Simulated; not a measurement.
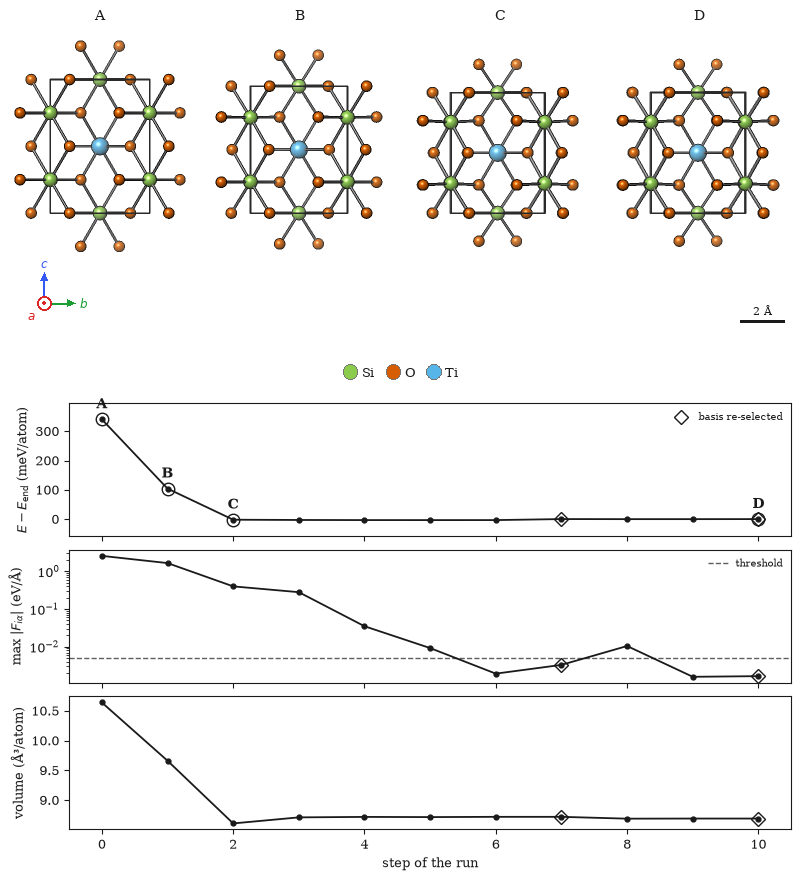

Frames of a relaxation of solid TiSi3O8 (built on the rutile host type), marked on the history of the run. A ball-and-stick model of the cell of the calculation, seen along the a axis.

Method: DFT, PBE, plane waves, PAW. Set-up: plane-wave cutoff 420 eV; k-point mesh 6 × 6 × 4; occupations fermi dirac; smearing width 0.02 eV; no spin polarisation; cell and atoms relaxed; force threshold 0.005 eV/Å.

### Describe the path.

The largest moves relative to the cell, 0.10 Å, are those of O atoms. By element the largest moves are O 0.10 Å, Si 0.03 Å. Ti stays in place. The volume changes by −18.3 %, with a = b 4.560 → 4.338 Å (−4.9 %), c 6.139 → 5.543 Å (−9.7 %), γ 90.0° → 89.0°. Near-neighbour distances that change, for instance: Si–Si 3.070 → 2.710 Å, O–Si 1.980 → 1.773 Å, O–Si 1.980 → 1.807 Å, O–Si 1.973 → 1.827 Å. Bond angles that change, for instance: O–Si–O 101.6° → 93.3°, O–Si–O 78.4° → 86.7°, Si–O–Si 129.2° → 135.4°. The space group stays Cmmm (No. 65). After 8 accepted moves (10 points after the start) the energy has fallen by 341 meV per atom. Largest force component: 2.6 eV/Å at the start, 0.0017 eV/Å at the end. The pressure goes from −34.45 to −0.03 GPa. The SCF was repeated twice at an unchanged geometry on a basis and grid sized afresh for the cell, which shifted the energy by 3.5 meV per atom at most. Cost: 18 s on 1 × NVIDIA H100 80GB HBM3 with 2 threads of AMD EPYC 7R13 Processor (Zen 3) (shared host), peak memory 1.1 GiB. Energy changes below include the shifts from bases selected anew. From step 0 to 1: O atoms move most (0.05 Å), volume −9.2 %, energy −237 meV per atom. From step 1 to 2: O atoms move most (0.06 Å), volume −10.9 %, energy −106 meV per atom. From step 2 to 10: volume +0.9 %, energy +2.1 meV per atom.

```json
{"step": "0", "E − E(0), meV/atom": "0.00", "largest force component, eV/Å": "2.5842", "pressure, GPa": "-34.45", "volume, Å³/atom": "10.639", "note": ""}
{"step": "1", "E − E(0), meV/atom": "-236.53", "largest force component, eV/Å": "1.6638", "pressure, GPa": "-23.00", "volume, Å³/atom": "9.662", "note": ""}
{"step": "2", "E − E(0), meV/atom": "-342.83", "largest force component, eV/Å": "0.4008", "pressure, GPa": "3.36", "volume, Å³/atom": "8.609", "note": ""}
{"step": "3", "E − E(0), meV/atom": "-343.71", "largest force component, eV/Å": "0.2810", "pressure, GPa": "-0.05", "volume, Å³/atom": "8.711", "note": ""}
{"step": "4", "E − E(0), meV/atom": "-344.09", "largest force component, eV/Å": "0.0351", "pressure, GPa": "-0.13", "volume, Å³/atom": "8.719", "note": ""}
{"step": "5", "E − E(0), meV/atom": "-344.13", "largest force component, eV/Å": "0.0092", "pressure, GPa": "0.06", "volume, Å³/atom": "8.715", "note": ""}
{"step": "6", "E − E(0), meV/atom": "-344.11", "largest force component, eV/Å": "0.0019", "pressure, GPa": "0.00", "volume, Å³/atom": "8.720", "note": ""}
{"step": "7", "E − E(0), meV/atom": "-340.63", "largest force component, eV/Å": "0.0033", "pressure, GPa": "-0.84", "volume, Å³/atom": "8.720", "note": "same geometry, new basis"}
{"step": "8", "E − E(0), meV/atom": "-340.88", "largest force component, eV/Å": "0.0105", "pressure, GPa": "0.06", "volume, Å³/atom": "8.689", "note": ""}
{"step": "9", "E − E(0), meV/atom": "-340.87", "largest force component, eV/Å": "0.0016", "pressure, GPa": "0.00", "volume, Å³/atom": "8.691", "note": ""}
{"step": "10", "E − E(0), meV/atom": "-340.70", "largest force component, eV/Å": "0.0017", "pressure, GPa": "-0.03", "volume, Å³/atom": "8.691", "note": "same geometry, new basis"}
```
